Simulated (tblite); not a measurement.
Geometry relaxation of C$_{4}$H$_{7}$F$_{3}$N$_{2}$Si (part 1 of 2)

C$_{4}$H$_{7}$F$_{3}$N$_{2}$Si, computed with GFN2-xTB geometry optimisation, gas phase (tblite 0.8.0).

It belongs to a series of runs on one base structure; here: H on N replaced by CH2CF3.

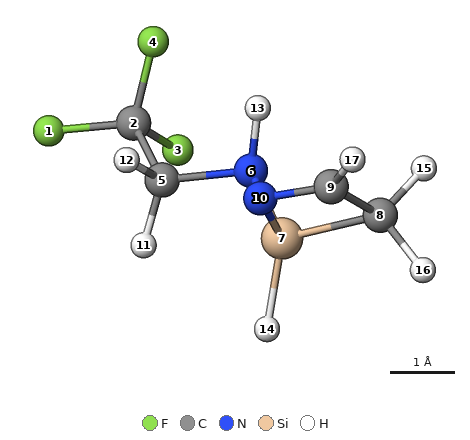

The starting structure (ball-and-stick view, seen at a tilt; atoms are numbered from 1 in the order of the input).

### The input
```
{"job": {"kind": "relax", "xc": "GFN2-xTB", "basis": "xTB"}, "charge": 0, "multiplicity": 1}
F      3.897500     0.428500    -0.701600
C      2.912900     0.332300     0.261500
F      3.307100    -0.690800     1.131600
F      2.747300     1.521900     0.914700
C      1.572300    -0.093000    -0.286500
N      0.570200    -0.192400     0.743700
Si    -1.001500    -0.683900     0.055700
C     -2.468600    -0.400300     1.055200
C     -2.790600     0.651100     0.148500
N     -1.856400     0.591200    -0.616700
H      1.686800    -1.013500    -0.869300
H      1.236800     0.710700    -1.003000
H      0.421600     0.806900     1.090400
H     -0.962300    -1.993000    -0.635200
H     -2.322600    -0.127900     2.135300
H     -3.273900    -1.201400     1.069500
H     -3.683500     1.365700     0.145700
```

The first line tells a small driver script what to run in tblite; the rest is the geometry in Å.

Hardware: 1 CPU thread, shared host.

Launch command:
```bash
OMP_NUM_THREADS=1 python <driver script> task.json out
```

### The program's output
```
step      E/eV     max force
  0    -920.44571    9.578
  1    -921.26194    6.020
  2    -921.69114    1.446
  3    -921.79219    1.394
  4    -921.84558    0.654
  5    -921.90385    0.387
  6    -921.92732    0.494
  7    -921.95675    0.478
  8    -921.97133    0.347
  9    -921.98693    0.280
 10    -921.99784    0.267
 11    -922.00583    0.201
 12    -922.01174    0.168
 13    -922.01701    0.191
 14    -922.02119    0.162
 15    -922.02403    0.125
 16    -922.02613    0.128
 17    -922.02818    0.112
 18    -922.03003    0.093
 19    -922.03134    0.072
 20    -922.03237    0.079
 21    -922.03362    0.096
 22    -922.03524    0.104
 23    -922.03690    0.098
 24    -922.03827    0.092
 25    -922.03960    0.121
 26    -922.04139    0.148
 27    -922.04402    0.148
 28    -922.04723    0.158
 29    -922.05011    0.129
 30    -922.05212    0.089
 31    -922.05377    0.095
 32    -922.05555    0.097
 33    -922.05715    0.100
 34    -922.05844    0.077
 35    -922.05945    0.088
 36    -922.06039    0.087
 37    -922.06130    0.078
 38    -922.06204    0.070
 39    -922.06255    0.053
 40    -922.06298    0.056
 41    -922.06343    0.059
 42    -922.06392    0.068
 43    -922.06443    0.060
 44    -922.06498    0.056
 45    -922.06562    0.091
 46    -922.06636    0.103
 47    -922.06714    0.076
 48    -922.06784    0.069
 49    -922.06842    0.056
 50    -922.06896    0.056
 51    -922.06953    0.062
 52    -922.07017    0.058
 53    -922.07086    0.067
 54    -922.07170    0.077
 55    -922.07270    0.107
 56    -922.07377    0.098
 57    -922.07466    0.062
 58    -922.07534    0.064
 59    -922.07589    0.063
 60    -922.07648    0.068
 61    -922.07724    0.078
 62    -922.07825    0.110
 63    -922.07966    0.121
 64    -922.08172    0.137
 65    -922.08438    0.172
 66    -922.08698    0.115
 67    -922.08818    0.147
 68    -922.08941    0.109
 69    -922.09038    0.057
 70    -922.09105    0.050
 71    -922.09160    0.073
 72    -922.09236    0.098
 73    -922.09333    0.107
 74    -922.09441    0.078
 75    -922.09528    0.075
 76    -922.09574    0.069
 77    -922.09592    0.092
 78    -922.09643    0.040
 79    -922.09675    0.041
 80    -922.09702    0.039
 81    -922.09722    0.033
 82    -922.09740    0.035
 83    -922.09757    0.032
 84    -922.09775    0.033
 85    -922.09792    0.029
 86    -922.09806    0.028
 87    -922.09816    0.024
 88    -922.09824    0.025
 89    -922.09832    0.024
 90    -922.09842    0.027
 91    -922.09852    0.046
 92    -922.09869    0.047
 93    -922.09902    0.033
 94    -922.09932    0.034
 95    -922.09960    0.038
 96    -922.09972    0.064
 97    -922.10017    0.055
 98    -922.10054    0.044
 99    -922.10139    0.089
100    -922.10200    0.072
101    -922.10259    0.068
102    -922.10341    0.089
103    -922.10408    0.072
104    -922.10490    0.104
105    -922.10563    0.077
106    -922.10631    0.052
107    -922.10710    0.073
108    -922.10803    0.077
109    -922.10891    0.076
110    -922.10995    0.054
111    -922.11042    0.060
112    -922.11082    0.040
113    -922.11105    0.038
114    -922.11131    0.050
115    -922.11156    0.053
116    -922.11202    0.043
117    -922.11258    0.042
118    -922.11314    0.042
119    -922.11375    0.052
120    -922.11439    0.060
121    -922.11511    0.080
122    -922.11591    0.068
123    -922.11656    0.170
124    -922.11738    0.093
125    -922.11819    0.056
126    -922.11905    0.070
127    -922.11957    0.072
128    -922.12083    0.055
129    -922.12144    0.046
130    -922.12190    0.034
131    -922.12225    0.040
132    -922.12253    0.040
133    -922.12281    0.039
134    -922.12312    0.045
135    -922.12354    0.054
136    -922.12405    0.073
137    -922.12456    0.070
138    -922.12508    0.068
139    -922.12571    0.064
140    -922.12647    0.098
141    -922.12765    0.090
142    -922.12919    0.099
143    -922.13107    0.083
144    -922.13247    0.096
145    -922.13425    0.100
146    -922.13603    0.177
147    -922.13836    0.173
148    -922.14100    0.258
149    -922.14482    0.209
150    -922.14783    0.188
151    -922.14989    0.129
152    -922.14994    0.269
153    -922.15187    0.090
154    -922.15273    0.127
155    -922.15334    0.068
156    -922.15425    0.118
157    -922.15503    0.136
158    -922.15628    0.100
159    -922.15794    0.113
160    -922.15872    0.086
161    -922.15942    0.100
162    -922.16000    0.049
163    -922.16049    0.051
164    -922.16088    0.039
165    -922.16112    0.049
166    -922.16140    0.040
167    -922.16159    0.034
168    -922.16175    0.055
169    -922.16191    0.047
170    -922.16217    0.045
171    -922.16240    0.048
172    -922.16269    0.057
173    -922.16295    0.054
174    -922.16324    0.049
175    -922.16361    0.043
176    -922.16406    0.056
177    -922.16450    0.069
178    -922.16497    0.071
179    -922.16560    0.072
180    -922.16656    0.075
181    -922.16781    0.100
182    -922.16932    0.093
183    -922.17106    0.100
184    -922.17255    0.091
185    -922.17253    0.251
186    -922.17452    0.070
187    -922.17510    0.070
188    -922.17596    0.063
189    -922.17638    0.087
190    -922.17681    0.072
191    -922.17736    0.052
192    -922.17787    0.040
193    -922.17795    0.108
194    -922.17849    0.040
195    -922.17880    0.041
196    -922.17922    0.032
197    -922.17933    0.019
198    -922.17945    0.017
199    -922.17952    0.014
200    -922.17954    0.009
```

### Trajectory as extended XYZ (Å, eV, eV/Å), 13 of the 201 frames kept, from step=0 to step=200
```
17
Properties=species:S:1:pos:R:3:forces:R:3 step=0 energy=-920.44571
F     3.8975    0.4285   -0.7016   -1.1440   0.1910   1.4180
C     2.9129    0.3323    0.2615    0.2430  -0.9890   0.4980
F     3.3071   -0.6908    1.1316    0.1300   1.8450  -0.7110
F     2.7473    1.5219    0.9147    1.0020  -1.2230  -0.4350
C     1.5723   -0.0930   -0.2865   -0.6310   0.9800  -1.5600
N     0.5702   -0.1924    0.7437   -1.1960   1.1950  -0.0990
Si   -1.0015   -0.6839    0.0557    4.1510  -3.1050   0.1480
C    -2.4686   -0.4003    1.0552   -3.8680  -2.5390   5.8540
C    -2.7906    0.6511    0.1485   -4.7310   1.3350   3.1320
N    -1.8564    0.5912   -0.6167    3.0970   4.2950  -7.9810
H     1.6868   -1.0135   -0.8693   -0.0580   0.0250   0.3790
H     1.2368    0.7107   -1.0030    0.5990  -0.5350   0.0980
H     0.4216    0.8069    1.0904    0.3900  -1.6210  -0.0990
H    -0.9623   -1.9930   -0.6352    0.1350   0.5380   0.1150
H    -2.3226   -0.1279    2.1353   -0.3490  -0.0550  -0.7240
H    -3.2739   -1.2014    1.0695    0.8130   0.6240   0.1430
H    -3.6835    1.3657    0.1457    1.4180  -0.9600  -0.1780
17
Properties=species:S:1:pos:R:3:forces:R:3 step=17 energy=-922.02818
F     3.8617    0.4442   -0.6414   -0.0320  -0.0300   0.0520
C     2.8957    0.3054    0.2821   -0.0440   0.0050  -0.0010
F     3.3239   -0.6147    1.1528   -0.0120   0.0440   0.0060
F     2.8353    1.4718    0.9442    0.0090  -0.0450   0.0440
C     1.5646   -0.0487   -0.3649    0.0740   0.0010  -0.0130
N     0.5058   -0.1503    0.6055    0.0870   0.0140  -0.0690
Si   -1.0274   -0.6921    0.0165    0.0550   0.0580   0.0130
C    -2.5374   -0.4136    1.1717    0.0310   0.0210  -0.0040
C    -2.8433    0.6379    0.1565   -0.0710   0.0090   0.0510
N    -1.9877    0.5881   -0.7911   -0.0310   0.0540  -0.0820
H     1.6872   -1.0192   -0.8518   -0.0320   0.0400  -0.0220
H     1.3925    0.7154   -1.1400   -0.0470  -0.0490   0.0560
H     0.5029    0.6387    1.2399    0.0080  -0.0440  -0.0540
H    -0.8303   -1.9525   -0.6713   -0.0010  -0.0460  -0.0140
H    -2.4293   -0.0532    2.1903    0.0160   0.0060  -0.0010
H    -3.2760   -1.2108    1.1585    0.0130   0.0150   0.0540
H    -3.6451    1.3655    0.1820   -0.0230  -0.0520  -0.0170
17
Properties=species:S:1:pos:R:3:forces:R:3 step=33 energy=-922.05715
F     3.9241    0.4255   -0.5209    0.0130   0.0110   0.0000
C     2.8892    0.2770    0.3178    0.0460  -0.0060   0.0480
F     3.2394   -0.6627    1.2005    0.0080  -0.0700   0.0130
F     2.7859    1.4225    1.0119    0.0350   0.0370  -0.0090
C     1.6020   -0.0394   -0.4204    0.0060   0.0230   0.0230
N     0.5176   -0.1531    0.5129   -0.0210  -0.0040   0.0260
Si   -1.0395   -0.6292   -0.0452   -0.0520  -0.0610   0.0590
C    -2.4825   -0.3633    1.2000    0.0480  -0.0430  -0.0210
C    -2.9294    0.5950    0.1471    0.0430   0.0070  -0.0190
N    -2.0950    0.5954   -0.8228   -0.0610   0.0040  -0.0470
H     1.7256   -0.9895   -0.9451   -0.0120   0.0300   0.0010
H     1.4671    0.7614   -1.1617   -0.0320  -0.0050  -0.0300
H     0.5483    0.5640    1.2229    0.0310   0.0660  -0.0200
H    -0.8791   -1.9101   -0.7104   -0.0340   0.0120  -0.0480
H    -2.2943    0.0926    2.1692   -0.0230  -0.0080  -0.0390
H    -3.1720   -1.1925    1.3316   -0.0020   0.0170   0.0470
H    -3.8143    1.2185    0.1521    0.0070  -0.0100   0.0170
17
Properties=species:S:1:pos:R:3:forces:R:3 step=50 energy=-922.06896
F     3.9458    0.3763   -0.4805    0.0220   0.0070   0.0130
C     2.8995    0.2486    0.3489   -0.0040  -0.0010  -0.0090
F     3.2048   -0.7295    1.2073   -0.0140   0.0020   0.0030
F     2.8368    1.3824    1.0655    0.0090  -0.0110   0.0090
C     1.6115   -0.0076   -0.4185   -0.0060  -0.0160  -0.0120
N     0.4992   -0.1099    0.4821   -0.0170   0.0360  -0.0130
Si   -1.0487   -0.6277   -0.0747   -0.0150  -0.0240   0.0480
C    -2.4507   -0.3522    1.2167    0.0390  -0.0300  -0.0160
C    -2.9638    0.5498    0.1437   -0.0300  -0.0210   0.0020
N    -2.1629    0.5448   -0.8524   -0.0150   0.0480  -0.0250
H     1.7286   -0.9508   -0.9546   -0.0420  -0.0140  -0.0290
H     1.5112    0.8055   -1.1531    0.0140  -0.0040   0.0090
H     0.4973    0.6451    1.1532    0.0230   0.0420   0.0220
H    -0.8962   -1.8819   -0.7890    0.0150  -0.0090   0.0330
H    -2.2289    0.1644    2.1479    0.0130  -0.0110  -0.0240
H    -3.1167   -1.1814    1.4390    0.0010   0.0030  -0.0150
H    -3.8737    1.1360    0.1581    0.0080   0.0030   0.0050
17
Properties=species:S:1:pos:R:3:forces:R:3 step=67 energy=-922.08818
F     3.9996    0.1678   -0.3370    0.0050  -0.0080   0.0400
C     2.8790    0.1250    0.3997    0.0020  -0.0370   0.0000
F     2.9639   -0.9670    1.1736    0.0170   0.1380  -0.0490
F     2.9180    1.1874    1.2209   -0.0070  -0.0930  -0.0660
C     1.6279    0.1132   -0.4750    0.0090   0.0240   0.0510
N     0.4617    0.1881    0.3517   -0.0080   0.0010  -0.0550
Si   -1.0301   -0.5427   -0.0964    0.0070  -0.0130   0.0240
C    -2.3880   -0.3512    1.2489    0.0580  -0.0470  -0.0470
C    -3.0524    0.4209    0.1552    0.0390   0.0080   0.0420
N    -2.3034    0.4557   -0.8806    0.0130  -0.0600   0.0910
H     1.6230   -0.8329   -1.0199   -0.0160   0.0560  -0.0080
H     1.7110    0.9403   -1.1984    0.0390  -0.0480   0.0780
H     0.4441    1.0257    0.9179    0.0000  -0.0540  -0.0620
H    -0.7543   -1.8338   -0.7037   -0.0110   0.0530   0.0100
H    -2.1463    0.2431    2.1277   -0.0960   0.0110  -0.0380
H    -2.9415   -1.2313    1.5687   -0.0030   0.0670  -0.0260
H    -4.0192    0.9036    0.1862   -0.0480   0.0040   0.0120
17
Properties=species:S:1:pos:R:3:forces:R:3 step=83 energy=-922.09757
F     4.0225    0.0295   -0.2483   -0.0020  -0.0220  -0.0040
C     2.8609    0.0466    0.4238    0.0040   0.0090   0.0010
F     2.8248   -1.0689    1.1616   -0.0170   0.0210  -0.0170
F     2.9333    1.0746    1.2828    0.0000  -0.0050   0.0000
C     1.6612    0.1751   -0.5151    0.0040   0.0110   0.0220
N     0.4592    0.3396    0.2399   -0.0100  -0.0040  -0.0140
Si   -1.0127   -0.4859   -0.0803   -0.0070  -0.0010  -0.0020
C    -2.3641   -0.3442    1.2822    0.0010   0.0040  -0.0030
C    -3.0970    0.3394    0.1767    0.0030  -0.0110  -0.0070
N    -2.3611    0.4021   -0.8661    0.0090   0.0070  -0.0030
H     1.6018   -0.7384   -1.1073    0.0000   0.0120   0.0190
H     1.8716    1.0201   -1.1862   -0.0090  -0.0090   0.0040
H     0.4351    1.2098    0.7495    0.0110  -0.0060   0.0000
H    -0.7018   -1.7830   -0.6516    0.0010  -0.0030   0.0020
H    -2.1827    0.3039    2.1357    0.0150   0.0010   0.0020
H    -2.8553   -1.2459    1.6379    0.0050  -0.0040  -0.0020
H    -4.1028    0.7376    0.2044   -0.0070   0.0000   0.0040
```

Cost: the GFN2-xTB geometry optimisation behind this (17 atoms in its input) needed 1.7 s (wall time) on one thread of Arm Neoverse V1, with a peak memory of 0.18 GiB. The machine was shared with other jobs, which can slow a run.
